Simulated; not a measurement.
**NiGe3: magnetic states**

This session on NiGe3 sets out to relax the cell, then find which magnetic order is lowest, then follow the energy without spin against volume.

Method: DFT PBE, scalar-relativistic, plane waves, PAW.

### 1 The structure to begin with

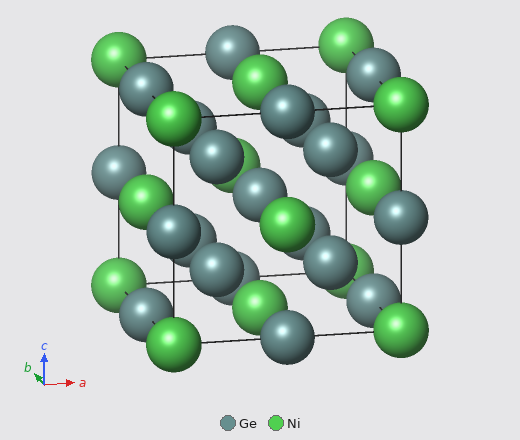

The starting structure, seen slightly off an axis (germanium teal, nickel green). Atoms on the faces are drawn again on the opposite ones. The cell drawn here is the conventional one.

As a file:

```
CELL_PARAMETERS angstrom
0.00000 3.03556 3.03556
3.03556 0.00000 3.03556
3.03556 3.03556 0.00000
ATOMIC_POSITIONS crystal
Ge 0.25000 0.25000 0.25000
Ge 0.75000 0.75000 0.75000
Ge 0.50000 0.50000 0.50000
Ni 0.00000 0.00000 0.00000
```

This is a hypothetical structure, made by putting the elements on a prototype's sites.

### 2 Probe: one point at the start

File input.yaml:

```yaml
crystal:
  lattice:
    - [0.0, 3.0355576021, 3.0355576021]
    - [3.0355576021, 0.0, 3.0355576021]
    - [3.0355576021, 3.0355576021, 0.0]
  atoms:
    - { symbol: Ge, position: [0.25, 0.25, 0.25] }
    - { symbol: Ge, position: [0.75, 0.75, 0.75] }
    - { symbol: Ge, position: [0.5, 0.5, 0.5] }
    - { symbol: Ni, position: [0.0, 0.0, 0.0], spin: 1.0 }
basis:
  ecutwfc: 420
kpoints:
  mp_grid: { grid: [6, 6, 6] }
hamiltonian:
  xc: pbe
scf:
  occupations: { method: gaussian, width: 0.1 }
  lower_state_search: "off"
output:
  forces: true
  stress: true
  eigenvalues: true
  populations: true
magnetization:
  spin_polarized: true
```

Run with:

```
$ dft run input.yaml --threads 1 --pin off --max-ram 2560MiB --backend cpu --events-out ev --progress --plain --runs-dir out
```

The program printed (excerpt; [...] marks lines left out):

```text
[...]
SCF converged after 16 iterations
Magnetization: 0.0000 μB (30.0000 up, 30.0000 down)
Absolute magnetization: 0.0000 μB (∫|ρ↑−ρ↓|, with the PAW one-centre terms)
Spin contamination: 0.0000 ħ² per cell (⟨S²⟩ above its minimum at these occupations)
Per-site moments (μB) at R_I (Å): [(-4.8148405066860257e-8, 1.0844088742036997), (-4.814840525105575e-8, 1.0844088742036992), (5.753208233939094e-7, 1.0844088742036995), (9.058269586342259e-7, 1.0844088742036992)]
Free energy (F): -18723.071419 eV
[...]
E sigma→0 (E₀):  -18723.067499 eV
Entropy (-TS):   -0.007841 eV (-1.960 meV/atom)
Fermi energy:    15.790149 eV
[...]
--- Forces (eV/Å), atoms counted from 1 ---
  atom   1  Ge     0.00000000    -0.00000000    -0.00000000
  atom   2  Ge     0.00000000    -0.00000000     0.00000000
  atom   3  Ge     0.00000000    -0.00000000     0.00000000
  atom   4  Ni    -0.00000000    -0.00000000     0.00000000
[...]
--- Stress (GPa, compression-positive) ---
       21.077117       0.000000      -0.000000
        0.000000      21.077117      -0.000000
       -0.000000      -0.000000      21.077117
  P = ⅓ Tr σ = 21.0771 GPa (210.771 kbar)
--- Band table (eV; the first three rows and the last of 32) ---
[...]
--- Löwdin populations: 4 sites ---
  site symbol       q [e]    m [muB]
     0     Ge     14.1024    -0.0000
     1     Ge     14.1024    -0.0000
     2     Ge     14.0179     0.0000
     3     Ni     17.4858     0.0000
  spilling = 0.004858 (of n_electrons = 60.000000)
```

Wall time 20 s (1 thread of AMD EPYC (Zen 3), shared host); peak memory 0.39 GiB.

Site by site:

```
atom  Löwdin electrons
 Ge1             14.10
 Ge2             14.10
 Ge3             14.02
 Ni4             17.49
```

The Löwdin counts miss 0.29 of the 60 electrons, which the atomic orbitals do not span, so they are no charges.

Read-out: pressure 21.1 GPa, largest force 0.00 eV/Å, gap on this mesh none (metal). Stress or forces are large, so a loose relaxation on a coarse mesh comes first.

### 3 Rough relaxation on the coarse mesh

input.yaml, as its differences from that of step 2:

```diff
@@ -9,3 +9,3 @@
     - { symbol: Ge, position: [0.5, 0.5, 0.5] }
-    - { symbol: Ni, position: [0.0, 0.0, 0.0], spin: 1.0 }
+    - { symbol: Ni, position: [0.0, 0.0, 0.0] }
 basis:
@@ -18,3 +18,2 @@
   occupations: { method: gaussian, width: 0.1 }
-  lower_state_search: "off"
 output:
@@ -23,4 +22,6 @@
   eigenvalues: true
-  populations: true
-magnetization:
-  spin_polarized: true
+relax:
+  adjacent_minimum: "off"
+  f_tol: 0.05
+  max_steps: 80
+  cell: { stress_tol: 0.5 }
```

Run with:

```
$ dft run input.yaml --threads 1 --pin off --max-ram 2560MiB --backend cpu --events-out ev --progress --plain --runs-dir out
```

The program printed:

```text
Warning: RAYON_NUM_THREADS=1 ignored (pool sized by the plan → 1); use --threads N
Engine: dft, x86_64-unknown-linux-gnu
Pseudopotentials: kind: paw
Pseudopotential: Ge, paw, valence charge 14, recommended cutoff 420 eV (normal), Ge.paw
Pseudopotential: Ni, paw, valence charge 18, recommended cutoff 420 eV (normal), Ni.paw
Functional definition: PBE
  parameter kappa = 0.804
  parameter beta = 0.06672455060314922
  exchange = pbe_x(kappa = kappa, mu = beta*pi^2/3)
  correlation = pbe_c(beta = beta)
Crystal: 4 atoms, lattice volume = 55.943 Å³
Basis set: ecut = 420 eV, 1067 PW (Γ), exchange–correlation on 60×60×60 points (8 copies of the dense FFT grid, shifted against one another)
Bands: 36, of which v1, the nominal top of the filled ones, is band 30 counted from 1 (29 counted from 0)
Symmetry: 48 space group operations
Space group: Fm-3m (ITA 225), of the structure as read, at distance tolerance 3.8e-5 Å
k-points: 16 of 216
Non-local potential: Ge, projectors of the file, l = 0: 2, l = 1: 2, l = 2: 3, l = 3: 1
Non-local potential: Ni, projectors of the file, l = 0: 3, l = 1: 2, l = 2: 3, l = 3: 1
PAW form: soft (Blöchl's): semilocal exchange-correlation on the pseudo side does not see the compensation charge
PAW one-centre angular grid: Ge, 590 points (default); XC on 64 Gauss nodes
PAW one-centre angular grid: Ni, 590 points (default); XC on 64 Gauss nodes
Initial density: superposition of atomic densities (neutral atoms: chi_scale 0, normalization atom), corrected by the library's trained network
Initial wavefunctions: pseudopotential atomic-orbital guess
Functional: x = pbe(κ = 0.804, μ = 0.2195149727645171), c = pbe(β = 0.06672455060314922)
SCF iter   1: F=—  HF=-18723.076716 eV  |F-HF|=—  |Δ(HF+E_count)|=         —  Δρ=1.03e-2  dr2=5.98e-2  ethr=1.77e-3  ⟨swp⟩=5.1  Hψ=1914  notcnv=0
preconditioner: auto → none  [insulator: Δε(μ)=0.158 eV  Ē_g=19.839 eV  σ=0.100 eV  W_gap=0.52  n_scr=14 (ndim 8)  ℏωp=35.8 eV  f_vac=0.000  D(μ)=1.52/eV (n_scr^D=14)  ε∞_Penn≈4.3]
SCF iter   2: F=—  HF=-18723.072161 eV  |F-HF|=—  |Δ(HF+E_count)|=   4.55e-3  Δρ=3.52e-3  dr2=7.78e-3  ethr=9.97e-5  ⟨swp⟩=1.0  Hψ=704  notcnv=0
SCF iter   3: F=—  HF=-18723.071431 eV  |F-HF|=—  |Δ(HF+E_count)|=   7.30e-4  Δρ=6.30e-4  dr2=1.29e-4  ethr=1.30e-5  ⟨swp⟩=1.6  Hψ=572  notcnv=0
SCF iter   4: F=—  HF=-18723.071427 eV  |F-HF|=—  |Δ(HF+E_count)|=   4.66e-6  Δρ=1.14e-4  dr2=2.07e-6  ethr=2.15e-7  ⟨swp⟩=2.0  Hψ=1016  notcnv=0
SCF iter   5: F=—  HF=-18723.071419 eV  |F-HF|=—  |Δ(HF+E_count)|=   7.44e-6  Δρ=1.89e-5  dr2=9.74e-8  ethr=3.45e-9  ⟨swp⟩=2.0  Hψ=991  notcnv=0
SCF iter   6: F=-18723.071419 eV  HF=-18723.071419 eV  |F-HF|=1.66e-9  |Δ(HF+E_count)|=   6.85e-9  Δρ=5.11e-6  dr2=4.80e-9  ethr=1.62e-10  ⟨swp⟩=6.6  Hψ=2406  notcnv=0
SCF 1 converged in 6 iterations: F = -18723.071419 eV  dr2 = 4.80e-9
relax step   1: F+E_penalty+E_count = -18723.07141908 eV  Δ(F+E_penalty+E_count) = +0.000e0 eV  max|allowed force component| = 3.238e-17 eV/Å  Δτ_max = 0.0000 Å  P = +21.077 GPa  Ω = 55.943 Å³  (6 SCF iters, dr2 threshold 1.00e-7 eV, accepted)
Crystal: 4 atoms, lattice volume = 64.595 Å³
Basis set: ecut = 420 eV, 1243 PW (Γ), exchange–correlation on 60×60×60 points (8 copies of the dense FFT grid, shifted against one another)
Initial density: handed on by an earlier stage of this run
Initial wavefunctions: those handed on with the density
iter 1 solved again at ethr=4.61e-4 eV; its pass at ethr=3.10e-3 eV (dr2=2.77e-1 eV) is discarded
SCF iter   1: F=—  HF=-18723.640125 eV  |F-HF|=—  |Δ(HF+E_count)|=         —  Δρ=1.83e-2  dr2=2.74e-1  ethr=4.61e-4  ⟨swp⟩=1.1  Hψ=2825  notcnv=0
preconditioner: auto → none  [insulator: Δε(μ)=0.214 eV  Ē_g=19.253 eV  σ=0.100 eV  W_gap=0.50  n_scr=14 (ndim 8)  ℏωp=33.3 eV  f_vac=0.000  D(μ)=1.32/eV (n_scr^D=8)  ε∞_Penn≈4.0]
SCF iter   2: F=—  HF=-18723.619359 eV  |F-HF|=—  |Δ(HF+E_count)|=   2.08e-2  Δρ=8.73e-3  dr2=5.81e-2  ethr=4.56e-4  ⟨swp⟩=1.0  Hψ=576  notcnv=0
SCF iter   3: F=—  HF=-18723.614585 eV  |F-HF|=—  |Δ(HF+E_count)|=   4.77e-3  Δρ=9.22e-4  dr2=4.33e-4  ethr=9.68e-5  ⟨swp⟩=1.2  Hψ=581  notcnv=0
SCF iter   4: F=—  HF=-18723.614200 eV  |F-HF|=—  |Δ(HF+E_count)|=   3.85e-4  Δρ=3.30e-4  dr2=2.13e-5  ethr=7.21e-7  ⟨swp⟩=2.0  Hψ=1090  notcnv=0
SCF iter   5: F=—  HF=-18723.614261 eV  |F-HF|=—  |Δ(HF+E_count)|=   6.10e-5  Δρ=3.36e-5  dr2=2.49e-7  ethr=3.55e-8  ⟨swp⟩=2.7  Hψ=975  notcnv=0
SCF iter   6: F=-18723.614262 eV  HF=-18723.614262 eV  |F-HF|=3.06e-8  |Δ(HF+E_count)|=   3.27e-7  Δρ=8.72e-6  dr2=2.29e-8  ethr=4.15e-10  ⟨swp⟩=6.2  Hψ=2589  notcnv=0
SCF 2 converged in 6 iterations: F = -18723.614262 eV  dr2 = 2.29e-8
relax step   2: F+E_penalty+E_count = -18723.61426171 eV  Δ(F+E_penalty+E_count) = -5.428e-1 eV  max|allowed force component| = 2.290e-16 eV/Å  Δτ_max = 0.0000 Å  P = +1.432 GPa  Ω = 64.595 Å³  energy of the carried Pulay correction = -2.701e-3 eV  (6 SCF iters, dr2 threshold 4.00e-7 eV, accepted)
Crystal: 4 atoms, lattice volume = 65.331 Å³
iter 1 solved again at ethr=2.47e-6 eV; its pass at ethr=3.10e-3 eV (dr2=1.48e-3 eV) is discarded
SCF iter   1: F=—  HF=-18723.618183 eV  |F-HF|=—  |Δ(HF+E_count)|=         —  Δρ=1.54e-3  dr2=1.90e-3  ethr=2.47e-6  ⟨swp⟩=2.0  Hψ=2505  notcnv=0
preconditioner: auto → none  [insulator: Δε(μ)=0.270 eV  Ē_g=19.137 eV  σ=0.100 eV  W_gap=0.50  n_scr=14 (ndim 8)  ℏωp=33.1 eV  f_vac=0.000  D(μ)=1.28/eV (n_scr^D=8)  ε∞_Penn≈4.0]
SCF iter   2: F=—  HF=-18723.618038 eV  |F-HF|=—  |Δ(HF+E_count)|=   1.45e-4  Δρ=6.57e-4  dr2=3.59e-4  ethr=2.47e-6  ⟨swp⟩=1.0  Hψ=576  notcnv=0
SCF iter   3: F=—  HF=-18723.618017 eV  |F-HF|=—  |Δ(HF+E_count)|=   2.03e-5  Δρ=3.83e-5  dr2=3.48e-7  ethr=5.98e-7  ⟨swp⟩=1.5  Hψ=595  notcnv=0
iter 4 did not close the SCF: its close was put off for the readings that it lacked (scf_convergence_deferred on its scf_iter line)
SCF iter   4: F=-18723.618018 eV  HF=-18723.618019 eV  |F-HF|=2.11e-7  |Δ(HF+E_count)|=   1.22e-6  Δρ=2.54e-5  dr2=3.26e-7  ethr=5.80e-10  ⟨swp⟩=2.7  Hψ=1089  notcnv=0
iter 5 did not close the SCF: its close was put off for the readings that it lacked (scf_convergence_deferred on its scf_iter line)
SCF iter   5: F=-18723.618019 eV  HF=-18723.618019 eV  |F-HF|=4.71e-9  |Δ(HF+E_count)|=   4.78e-8  Δρ=7.19e-6  dr2=1.52e-8  ethr=5.43e-10  ⟨swp⟩=2.3  Hψ=994  notcnv=0
SCF iter   6: F=-18723.618019 eV  HF=-18723.618019 eV  |F-HF|=4.49e-9  |Δ(HF+E_count)|=   7.85e-9  Δρ=3.25e-6  dr2=4.91e-9  ethr=2.53e-11  ⟨swp⟩=2.5  Hψ=1931  notcnv=0
SCF 3 converged in 6 iterations: F = -18723.618019 eV  dr2 = 4.91e-9
relax step   3: F+E_penalty+E_count = -18723.61801866 eV  Δ(F+E_penalty+E_count) = -3.757e-3 eV  max|allowed force component| = 1.758e-16 eV/Å  Δτ_max = 0.0000 Å  P = +0.307 GPa  Ω = 65.331 Å³  energy of the carried Pulay correction = -2.913e-3 eV  (6 SCF iters, dr2 threshold 4.00e-7 eV, accepted)
Basis set: ecut = 420 eV, 1243 PW (Γ), exchange–correlation on 64×64×64 points (8 copies of the dense FFT grid, shifted against one another)
Initial wavefunctions: pseudopotential atomic-orbital guess (no wavefunctions were taken with the density)
iter 1 solved again at ethr=3.98e-7 eV; its pass at ethr=3.10e-3 eV (dr2=2.39e-4 eV) is discarded
SCF iter   1: F=—  HF=-18723.593696 eV  |F-HF|=—  |Δ(HF+E_count)|=         —  Δρ=3.67e-3  dr2=2.13e-4  ethr=3.98e-7  ⟨swp⟩=3.0  Hψ=3171  notcnv=0
preconditioner: auto → none  [insulator: Δε(μ)=0.276 eV  Ē_g=19.134 eV  σ=0.100 eV  W_gap=0.50  n_scr=14 (ndim 8)  ℏωp=33.1 eV  f_vac=0.000  D(μ)=1.28/eV (n_scr^D=8)  ε∞_Penn≈4.0]
SCF iter   2: F=—  HF=-18723.615807 eV  |F-HF|=—  |Δ(HF+E_count)|=   2.21e-2  Δρ=1.85e-3  dr2=6.72e-5  ethr=3.55e-7  ⟨swp⟩=2.0  Hψ=738  notcnv=0
SCF iter   3: F=—  HF=-18723.622368 eV  |F-HF|=—  |Δ(HF+E_count)|=   6.56e-3  Δρ=4.22e-4  dr2=3.33e-6  ethr=1.12e-7  ⟨swp⟩=2.2  Hψ=831  notcnv=0
SCF iter   4: F=—  HF=-18723.622721 eV  |F-HF|=—  |Δ(HF+E_count)|=   3.53e-4  Δρ=2.10e-5  dr2=1.84e-7  ethr=5.55e-9  ⟨swp⟩=2.0  Hψ=1044  notcnv=0
SCF iter   5: F=—  HF=-18723.622721 eV  |F-HF|=—  |Δ(HF+E_count)|=   2.70e-7  Δρ=5.41e-6  dr2=8.81e-9  ethr=3.07e-10  ⟨swp⟩=2.0  Hψ=1044  notcnv=0
SCF iter   6: F=-18723.622721 eV  HF=-18723.622721 eV  |F-HF|=3.70e-9  |Δ(HF+E_count)|=   1.76e-8  Δρ=2.83e-6  dr2=2.31e-9  ethr=6.67e-12  ⟨swp⟩=4.0  Hψ=2013  notcnv=0
SCF 4 converged in 6 iterations: F = -18723.622721 eV  dr2 = 2.31e-9
relax step   4: F+E_penalty+E_count = -18723.62272118 eV  Δ(F+E_penalty+E_count) = -4.703e-3 eV  max|allowed force component| = 1.850e-16 eV/Å  Δτ_max = 0.0000 Å  P = +0.460 GPa  Ω = 65.331 Å³  stress off target by 4.60e-1 GPa  SCF on the basis re-selected at this cell (its energy is not comparable with the rows above)  (6 SCF iters)
basis re-selected at this cell: Δ(F+E_penalty+E_count) = -4.703e-3 eV, ΔP = +0.153 GPa vs the last step (what re-selecting the basis moved, of the pressure what is left beyond the Pulay correction that the steps carried, after the strain that the cell walked since its last selection, with what the two solves' SCF thresholds leave and, on support functions, any second-order correction that the steps lacked; it is no measure of the basis error at this ecutwfc). The dense FFT grid was sized anew with the basis: this SCF ran on 32×32×32 points, the steps before it on 30×30×30, so part of this shift can come from that change (see relax.cell in the input reference). This SCF's stress stands 4.60e-1 GPa from its target on what of the cell is left free (relax.cell.stress_tol is 5.00e-1 GPa) and its largest allowed force component is 1.85e-16 eV/Å (relax.f_tol is 5.00e-2 eV/Å): within both
SCF converged after 6 iterations
Free energy (F): -18723.622721 eV
Harris-Foulkes:  -18723.622721 eV  (|F-HF|=3.70e-9)
Internal energy: -18723.616337 eV  (E = F + TS)
E sigma→0 (E₀):  -18723.619529 eV
Entropy (-TS):   -0.006384 eV (-1.596 meV/atom)
Fermi energy:    12.845785 eV
--- Per-component energies (eV) ---
  E_band       = -644.665101
  E_kinetic    = 615.656634
  E_local      = -10220.517392  (includes V_loc(G=0)·N_el)
  E_nonlocal   = 1890.148333
  E_hartree    = 4415.672827
  E_xc         = -311.260131
  E_vxc        = -302.451816  (∫ρ·V_xc dr)
  E_paw        = -7686.527815  (= ΣΔE_a)
  E_vpaw       = -1458.843486  (= ΣTr[D̂ρ^β])
  E_aug_tail   = 0.001229  (compensation charges beyond the density's cutoff)
  E_ewald      = -7426.790023
  E_smearing   = -0.006384  (= −TS)
  E_closure    = 0.000000  (closes the sum)
  Σ components = -18723.622721   (vs F -18723.622721, Δ=0.00e0)
--- Forces (eV/Å), atoms counted from 1 ---
  atom   1  Ge     0.00000000     0.00000000     0.00000000
  atom   2  Ge    -0.00000000    -0.00000000    -0.00000000
  atom   3  Ge     0.00000000    -0.00000000    -0.00000000
  atom   4  Ni     0.00000000    -0.00000000    -0.00000000
  max |Σ_I F_I| component: 3.70e-17 eV/Å
--- Stress (GPa, compression-positive) ---
        0.460036      -0.000000      -0.000000
       -0.000000       0.460036      -0.000000
       -0.000000      -0.000000       0.460036
  P = ⅓ Tr σ = 0.4600 GPa (4.600 kbar)
--- Band table (eV; the first three rows and the last of 16) ---
  k-point 0: bands = ["-89.9514", "-50.3713", "-50.3713", "-50.3713", "-12.0813", "-12.0813", "-12.0813", "-12.0641", "-12.0641", "-11.8879", "-11.8879", "-11.8879", "-11.8799", "-11.8799", "-11.8323", "-11.8323", "-11.8323", "-11.8207", "-11.8207", "-0.4469", "7.6945", "9.5570", "9.6238", "9.6238", "9.6238", "11.2380", "11.2380", "11.5313", "11.5313", "11.5313", "13.4495", "13.4495", "13.4495", "14.8216", "14.8216", "14.8216"]
  k-point 1: bands = ["-89.9515", "-50.3713", "-50.3713", "-50.3713", "-12.0836", "-12.0836", "-12.0813", "-12.0609", "-12.0609", "-11.8850", "-11.8850", "-11.8799", "-11.8767", "-11.8767", "-11.8406", "-11.8349", "-11.8349", "-11.8242", "-11.8242", "-0.1527", "6.5020", "8.3450", "9.4981", "9.4981", "10.5711", "10.8256", "10.8256", "11.9426", "12.0905", "12.0905", "13.1786", "13.1786", "13.7551", "14.9673", "14.9673", "15.5415"]
  k-point 2: bands = ["-89.9514", "-50.3713", "-50.3713", "-50.3713", "-12.0883", "-12.0883", "-12.0797", "-12.0543", "-12.0543", "-11.8759", "-11.8759", "-11.8700", "-11.8700", "-11.8641", "-11.8586", "-11.8432", "-11.8432", "-11.8317", "-11.8317", "0.7083", "4.3380", "7.6459", "9.2174", "9.2174", "10.8591", "10.8591", "10.8875", "12.0466", "12.1172", "12.1172", "12.5677", "12.5677", "14.7116", "16.4150", "16.4150", "18.5101"]
  k-point 15: bands = ["-89.9514", "-50.3713", "-50.3713", "-50.3713", "-12.0936", "-12.0895", "-12.0791", "-12.0525", "-12.0448", "-11.8881", "-11.8812", "-11.8745", "-11.8711", "-11.8566", "-11.8544", "-11.8472", "-11.8370", "-11.8313", "-11.8247", "3.1924", "3.2293", "4.2399", "6.8506", "9.3734", "10.9853", "11.0613", "11.2038", "11.5625", "11.8790", "12.2296", "13.8017", "15.3016", "17.0826", "18.1150", "18.3962", "18.4952"]
--- Relaxed structure (3 steps of the walk, 3 accepted, 1 SCFs on fresh bases) ---
  F+E_penalty+E_count = -18723.62272118 eV   max|allowed force component| = 1.850e-16 eV/Å   (the final SCF, on the basis selected at the relaxed cell)
  cell:  # Å, volume = 65.3310 Å³
    - [-1.5286116098686765e-34, 3.1966605095667235, 3.1966605095667235]
    - [3.1966605095667235, 6.878752244409046e-34, 3.1966605095667235]
    - [3.1966605095667235, 3.1966605095667235, 1.7833802115134566e-34]
  atoms:
    - { symbol: Ge, position: [0.25, 0.25, 0.25] }
    - { symbol: Ge, position: [0.7500000000000001, 0.7500000000000001, 0.7500000000000001] }
    - { symbol: Ge, position: [0.5, 0.5, 0.5] }
    - { symbol: Ni, position: [3.403740559857541e-33, -2.6354531155942478e-33, -1.9455227294904962e-33] }
```

It took 24 s on 1 thread of AMD EPYC (Zen 3), shared host; peak memory 0.39 GiB.

The steps of the relaxation:

```
step  E - E(step 1) (eV/cell)  largest force component (eV/Å)  pressure (GPa)  volume (Å³)
   1                   0.0000                          0.0000           21.08        55.94
   2                  -0.5428                          0.0000            1.43        64.60
   3                  -0.5466                          0.0000            0.31        65.33
   4                  -0.5513                          0.0000            0.46        65.33
```

Step 1 is the start. Step 4 repeats the geometry before it on a plane-wave basis chosen anew for that cell, so its energy need not be comparable with the rows above.

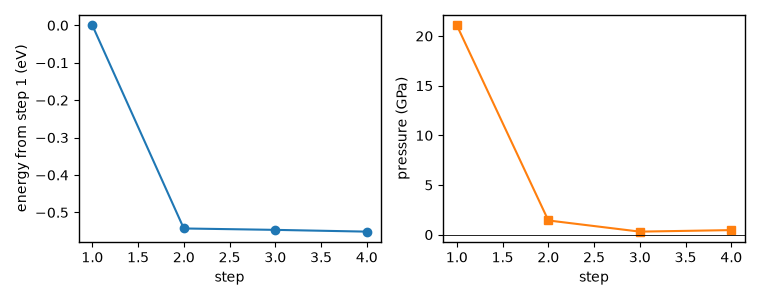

Energy and pressure along the relaxation.

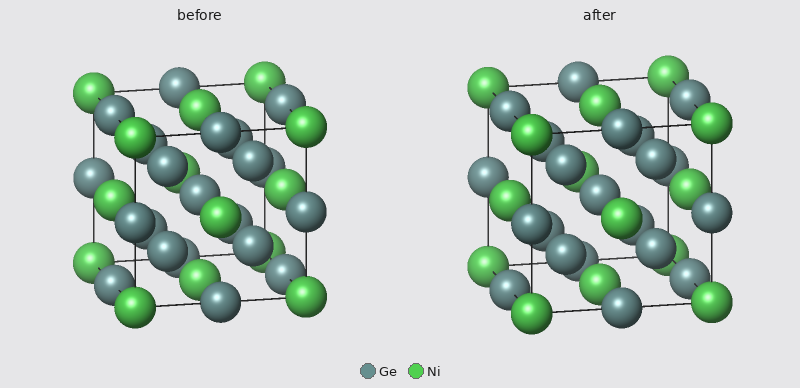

Before and after, at one scale.

Lengths and angles in the start's conventional setting:

|  | before | after | change |
| --- | --- | --- | --- |
| a (Å) | 6.071 | 6.393 | +5.3 % |
| b (Å) | 6.071 | 6.393 | +5.3 % |
| c (Å) | 6.071 | 6.393 | +5.3 % |
| volume (Å³/atom) | 13.99 | 16.33 | +16.8 % |
| shortest distance (Å) | 2.629 | 2.768 | +5.3 % |
| space group (0.01 Å) | Fm-3m | Fm-3m | same |

The run keeps the 48 symmetry operations of the start, so it could not have lowered the symmetry.

[end of part 1 of 3]
